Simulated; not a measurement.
# Amorphous 50ZnO–25In₂O₃–25Ga₂O₃ (mol %): distribution of bond angles

Amorphous 50ZnO–25In₂O₃–25Ga₂O₃ (mol %) at 5.55 g/cm³. 84 atoms were held at 2600 K for 0.7 ps with the machine-learned potential MACE-MP-0b2 and cooled to 300 K within 2.7 ps, which gives the atoms little time to settle. After that the atoms were relaxed with PBE in the fixed cell. The density is an input, not a result.

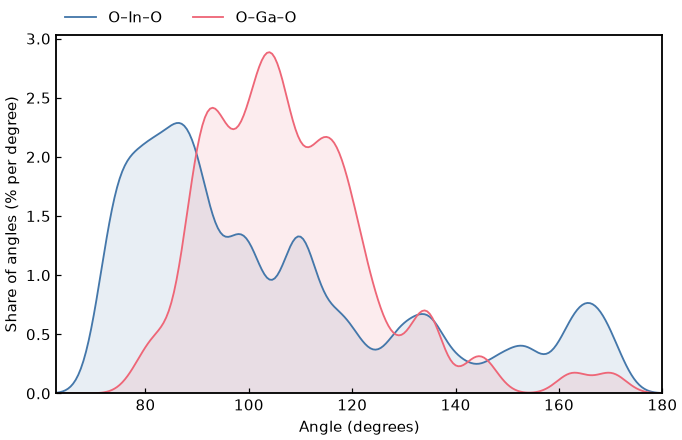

The O–In–O angles average 105.3° with a standard deviation of 28.1°; 8 of the 12 In atoms have five neighbours, 3 six and 1 four, counted to 2.6 Å. The O–Ga–O angles average 108.3° with a standard deviation of 16.9°; 10 of the 12 Ga atoms have four neighbours and 2 five, counted to 2.3 Å. The curves are smoothed by 3°.

Unless a measurement is named, the values are calculated.

The run (relaxation of atoms, PBE, ZnInGaO4, 84 atoms, k-mesh 1×1×1, cutoff 420 eV) took 1.8 min on 4 threads of Intel Xeon Platinum 8488C (Sapphire Rapids), shared host.
